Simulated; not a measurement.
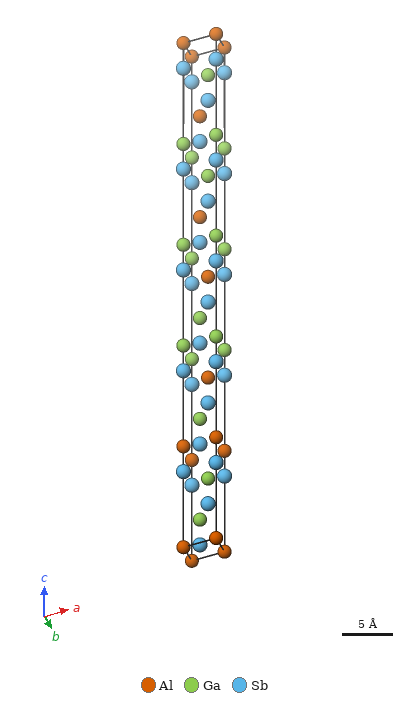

*The structure (spheres-only view of the cell 3 times as large as that of the calculation, set on its symmetry axes, seen at an oblique angle). An atom can appear more than once, as a periodic image.*

## Al₂Ga₃Sb₅: band-structure calculation (part 1 of 2)

Al₂Ga₃Sb₅ (R3m, 10 atoms in the cell), computed with DFT r2SCAN, scalar-relativistic, plane waves, PAW, no spin polarisation.

The structure was made by a generator, so it may or may not be a known phase.

Input
```yaml
crystal:
  lattice:
    - [2.1991587282, 1.2696848837, 17.9464911]
    - [-2.1991587282, 1.2696848837, 17.9464911]
    - [0.0, -2.5393697674, 17.9464911]
  atoms:
    - { symbol: Al, position: [8.5e-05, 8.5e-05, 8.5e-05] }
    - { symbol: Al, position: [0.200059, 0.200059, 0.200059] }
    - { symbol: Ga, position: [0.400078, 0.400078, 0.400078] }
    - { symbol: Ga, position: [0.799914, 0.799914, 0.799914] }
    - { symbol: Ga, position: [0.59997, 0.59997, 0.59997] }
    - { symbol: Sb, position: [0.350013, 0.350013, 0.350013] }
    - { symbol: Sb, position: [0.750004, 0.750004, 0.750004] }
    - { symbol: Sb, position: [0.149939, 0.149939, 0.149939] }
    - { symbol: Sb, position: [0.549963, 0.549963, 0.549963] }
    - { symbol: Sb, position: [0.949975, 0.949975, 0.949975] }
basis:
  ecutwfc: 500
kpoints:
  mp_grid: { grid: [12, 12, 12] }
  band_path:
    path:
      - [[0.0, 0.0, 0.0], [-0.5, -0.5, -0.5], [-0.5, -0.17000355, -0.82999645]]
      - [[-0.17000355, 0.17000355, -0.5], [0.0, 0.0, -0.5], [0.0, 0.0, 0.0], [0.0, 0.33500178, -0.33500178]]
      - [[-0.33500178, 0.0, -0.66499822], [-0.5, 0.0, -0.5], [0.0, 0.0, 0.0]]
    npoints: 14
hamiltonian:
  xc: r2scan
scf:
  occupations: { method: gaussian, width: 0.01 }
  n_extra_bands: 25
output:
  forces: true
  stress: true
  eigenvalues: true
  populations: true
  dos: { projected: true, de: 0.02, nscf_kmesh: { grid: [15, 15, 15] } }
  bader: true
  write_density: true
  write_potential: true
  elf: true
  volumetric_format: npy
```

Run on 4 threads of Intel Xeon (Granite Rapids), 128 GiB of memory available, shared host.

Command:
```bash
dft run input.yaml --threads 4 --pin off --max-ram 8192MiB --backend cpu --events-out ev --progress --plain --runs-dir out
```

Output
```
basis.fft_grid_basis auto: the FFT boxes are laid along the combinations [[1, -1, 0], [0, 1, 0], [0, -1, 1]] of the cell's own vectors, 4.398, 18.125 and 4.398 Å long. The dense box has 36×135×36 points. Along the cell's own vectors, as sized, it would have 135×135×135, 14.06 times as many. Of the 6 symmetry operations that the crystal satisfies within crystal.symmetry.tolerance (time reversal apart; of a slab, those that keep its plane) the dense box along the cell's own vectors carries 6, and the one as laid loses 4 of those. basis.fft_grid_basis: typed keeps the cell's own vectors: state it where this run's energies or levels are differenced outside the engine with another run's, or held beside a run that keeps those vectors. Those combinations have planes normal to reciprocal vector 3, as the cell's own vectors have. Each planar average written beside output.write_density, output.write_potential has a row for each plane of the box: 36. The volumetric files lie along those combinations, not along the cell's own vectors: a cube or XSF file states them, and fields.json those of NumPy files.
scf.n_extra_bands = 25 over 60 filled bands (N_el = 120.0): the run solves 85 bands
Engine: dft, x86_64-unknown-linux-gnu
Pseudopotentials: kind: paw
Pseudopotential: Al, paw, valence charge 3, recommended cutoff 500 eV (meta_gga), Al.paw
Pseudopotential: Ga, paw, valence charge 13, recommended cutoff 500 eV (meta_gga), Ga.paw
Pseudopotential: Sb, paw, valence charge 15, recommended cutoff 500 eV (meta_gga), Sb.paw
Functional definition: r2SCAN
  parameter k0 = 0.174
  parameter k1 = 0.065
  parameter a1 = 4.9479
  exchange = r2scan_x(k0 = k0, k1 = k1, a1 = a1)
  correlation = r2scan_c
Crystal: 10 atoms, lattice volume = 300.665 Å³
Basis set: ecut = 500 eV, 7553 PW (Γ), FFT grids on a1−a2, a2, −a2+a3, exchange–correlation on 144×540×144 points (64 copies of the dense FFT grid, shifted against one another)
Bands: 85, of which v1, the nominal top of the filled ones, is band 60 counted from 1 (59 counted from 0)
Symmetry: 6 space group operations
Space group: R3m (ITA 160), of the structure as read, at distance tolerance 6.7e-5 Å
k-points: 189 of 1728 (time reversal used)
Non-local potential: Al, projectors of the file, l = 0: 2, l = 1: 2, l = 2: 1
Non-local potential: Ga, projectors of the file, l = 0: 2, l = 1: 2, l = 2: 3, l = 3: 1
Non-local potential: Sb, projectors of the file, l = 0: 2, l = 1: 2, l = 2: 2, l = 3: 2
PAW form: soft (Blöchl's): semilocal exchange-correlation on the pseudo side does not see the compensation charge
PAW frozen core: Al, regenerated for the run's functional (the file was generated under x = pbe(κ = 0.804, μ = 0.2195149727645171), c = pbe(β = 0.06672455060314922))
PAW frozen core: Ga, regenerated for the run's functional (the file was generated under x = pbe(κ = 0.804, μ = 0.2195149727645171), c = pbe(β = 0.06672455060314922))
PAW frozen core: Sb, regenerated for the run's functional (the file was generated under x = pbe(κ = 0.804, μ = 0.2195149727645171), c = pbe(β = 0.06672455060314922))
PAW one-centre angular grid: Al, 302 points (default); XC on 160 Gauss nodes
PAW one-centre angular grid: Ga, 590 points (default); XC on 160 Gauss nodes
PAW one-centre angular grid: Sb, 590 points (default); XC on 160 Gauss nodes
Initial density: superposition of atomic densities (neutral atoms: chi_scale 0, normalization atom), corrected by the library's trained network
Initial wavefunctions: pseudopotential atomic-orbital guess
Functional: x = r2scan, c = r2scan; τ floored in thin density (d = 2e-4 eV/Å³)
SCF iter   1: F=—  HF=-44949.631795 eV  |F-HF|=—  |Δ(HF+E_count)|=         —  Δρ=6.32e-3  dr2=8.00e-2  dr2_τ=1.89e-2  ethr=1.77e-3  ⟨swp⟩=6.1  Hψ=65428  notcnv=0  defer=1720
preconditioner: auto → Resta (q_TF=auto, 2.341 Å⁻¹)  ε∞=2.5  [insulator: Δε(μ)=0.389 eV  Ē_g=14.529 eV  σ=0.010 eV  W_gap=1.00  n_scr=72 (ndim 8)  ℏωp=17.9 eV  f_vac=0.067  D(μ)=0.00/eV (n_scr^D=0)  ε∞_Penn≈2.5]
SCF iter   2: F=—  HF=-44949.673289 eV  |F-HF|=—  |Δ(HF+E_count)|=   4.15e-2  Δρ=2.06e-3  dr2=1.13e-2  dr2_τ=1.70e-4  ethr=6.67e-5  ⟨swp⟩=2.4  Hψ=26515  notcnv=0  defer=3551
SCF iter   3: F=—  HF=-44949.671704 eV  |F-HF|=—  |Δ(HF+E_count)|=   1.59e-3  Δρ=1.51e-3  dr2=4.35e-3  dr2_τ=4.30e-5  ethr=9.44e-6  ⟨swp⟩=2.1  Hψ=20315  notcnv=0  defer=3551
SCF iter   4: F=—  HF=-44949.671962 eV  |F-HF|=—  |Δ(HF+E_count)|=   2.59e-4  Δρ=6.00e-4  dr2=2.87e-3  dr2_τ=1.02e-5  ethr=3.63e-6  ⟨swp⟩=2.0  Hψ=16030  notcnv=0  defer=3551
SCF iter   5: F=—  HF=-44949.671655 eV  |F-HF|=—  |Δ(HF+E_count)|=   3.07e-4  Δρ=1.54e-4  dr2=6.93e-5  dr2_τ=9.72e-7  ethr=2.39e-6  ⟨swp⟩=2.0  Hψ=15284  notcnv=0  defer=3551
SCF iter   6: F=—  HF=-44949.671654 eV  |F-HF|=—  |Δ(HF+E_count)|=   1.60e-6  Δρ=4.68e-5  dr2=1.22e-5  dr2_τ=1.46e-7  ethr=5.77e-8  ⟨swp⟩=2.0  Hψ=20080  notcnv=0  defer=3551
SCF iter   7: F=—  HF=-44949.671658 eV  |F-HF|=—  |Δ(HF+E_count)|=   4.37e-6  Δρ=1.88e-5  dr2=7.85e-6  dr2_τ=3.83e-8  ethr=1.01e-8  ⟨swp⟩=2.0  Hψ=19187  notcnv=0  defer=3551
SCF iter   8: F=—  HF=-44949.671658 eV  |F-HF|=—  |Δ(HF+E_count)|=   4.62e-7  Δρ=9.85e-6  dr2=3.16e-7  dr2_τ=7.18e-9  ethr=6.54e-9  ⟨swp⟩=2.0  Hψ=14192  notcnv=0  defer=3551
SCF iter   9: F=-44949.671658 eV  HF=-44949.671658 eV  |F-HF|=6.77e-10  |Δ(HF+E_count)|=   1.05e-7  Δρ=3.36e-6  dr2=4.80e-8  dr2_τ=7.14e-10  ethr=8.33e-11  ⟨swp⟩=20.6  Hψ=138956  notcnv=0
SCF 1 converged in 9 iterations: F = -44949.671658 eV  dr2 = 4.80e-8
  greatest PAW one-centre occupation: 0.994 electrons in one spin orbital (limit 2), on the Ga atom at site 4 (counted from 0), in its partial waves of l = 2
```

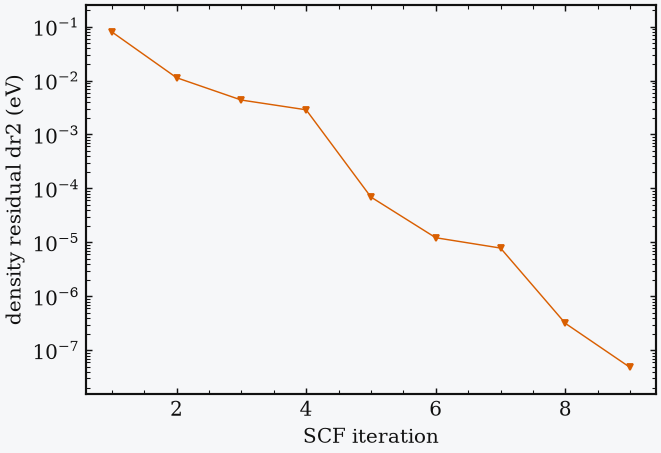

*Convergence of the self-consistent field: density residual dr2 against the SCF iteration.*

The residual falls at every step.

```
NSCF: frozen V_eff on 101 k-points
NSCF: frozen V_eff on 344 k-points
SCF converged after 9 iterations
Free energy (F): -44949.671658 eV
Harris-Foulkes:  -44949.671658 eV  (|F-HF|=6.77e-10)
Internal energy: -44949.671658 eV  (E = F + TS)
E sigma→0 (E₀):  -44949.671658 eV
Fermi energy:    6.631356 eV
--- Per-component energies (eV) ---
  E_band       = -1338.758283
  E_kinetic    = 1417.589121
  E_local      = -17054.996917  (includes V_loc(G=0)·N_el)
  E_nonlocal   = 3118.885843
  E_hartree    = 7854.034998
  E_xc         = -891.863555
  E_vxc        = -746.742478  (∫ρ·V_xc dr)
  E_paw        = -29973.762988  (= ΣΔE_a)
  E_vpaw       = -3827.678926  (= ΣTr[D̂ρ^β])
  E_aug_tail   = -0.000149  (compensation charges beyond the density's cutoff)
  E_vtau       = 46.114688  (kinetic-family band-sum trace: ∫τ·v_τ [+ j·A + Jᵃ·Aᵃ] dr)
  E_ewald      = -9420.008768
  E_core_change = 0.450759  (= ΣΔE_core)
  E_smearing   = -0.000000  (= −TS)
  E_closure    = -0.000000  (closes the sum)
  Σ components = -44949.671658   (vs F -44949.671658, Δ=0.00e0)
--- Forces (eV/Å), atoms counted from 1 ---
  atom   1  Al    -0.00000000     0.00000000     0.01314675
  atom   2  Al    -0.00000000     0.00000000     0.01059686
  atom   3  Ga    -0.00000000     0.00000000     0.00108273
  atom   4  Ga    -0.00000000     0.00000000    -0.01631575
  atom   5  Ga    -0.00000000     0.00000000    -0.01707690
  atom   6  Sb     0.00000000    -0.00000000     0.05231449
  atom   7  Sb     0.00000000    -0.00000000     0.00217870
  atom   8  Sb     0.00000000    -0.00000000    -0.05193696
  atom   9  Sb     0.00000000    -0.00000000     0.05321410
  atom  10  Sb     0.00000000    -0.00000000    -0.04720031
  max |Σ_I F_I| component: 3.70e-6 eV/Å
--- Stress (GPa, compression-positive) ---
       -1.639886       0.000000       0.000000
        0.000000      -1.639886       0.000000
        0.000000       0.000000      -1.624247
  P = ⅓ Tr σ = -1.6347 GPa (-16.347 kbar)
--- Band table (eV; the first three rows and the last of 189) ---
  k-point 0: bands = ["-22.8843", "-22.8843", "-22.8841", "-22.8637", "-22.8637", "-22.8402", "-22.8402", "-22.8379", "-22.8379", "-22.8235", "-22.8212", "-22.8093", "-22.8093", "-22.8070", "-22.8070", "-22.7246", "-22.7228", "-22.7109", "-22.7109", "-22.7091", "-22.7091", "-22.6892", "-22.6892", "-22.6876", "-22.6876", "-8.8986", "-8.8900", "-8.8804", "-8.8804", "-8.8769", "-8.8681", "-8.8681", "-8.8625", "-8.8625", "-8.8384", "-8.8384", "-8.8238", "-8.8238", "-8.8213", "-8.8213", "-4.9458", "-4.6328", "-4.4611", "-3.6476", "-3.6035", "0.7843", "0.9292", "3.2513", "3.6524", "5.3877", "5.3877", "5.4198", "5.4198", "5.8640", "5.8640", "5.9998", "5.9998", "6.3866", "6.4017", "6.4017", "6.8609", "7.2540", "7.5276", "8.0560", "8.2943", "9.5412", "9.5432", "9.5432", "10.1181", "10.1181", "10.2309", "10.2309", "10.4119", "10.4119", "10.4980", "10.4980", "11.0829", "11.4185", "12.9678", "13.4464", "13.4988", "13.9342", "13.9342", "14.2336", "14.2722"]
```

Run time: the r2SCAN single point behind this (10 atoms in its input) needed 8 min on 4 threads of Intel Xeon 6975P-C (Granite Rapids). The machine was shared, so the time is rough. The program was a development build.
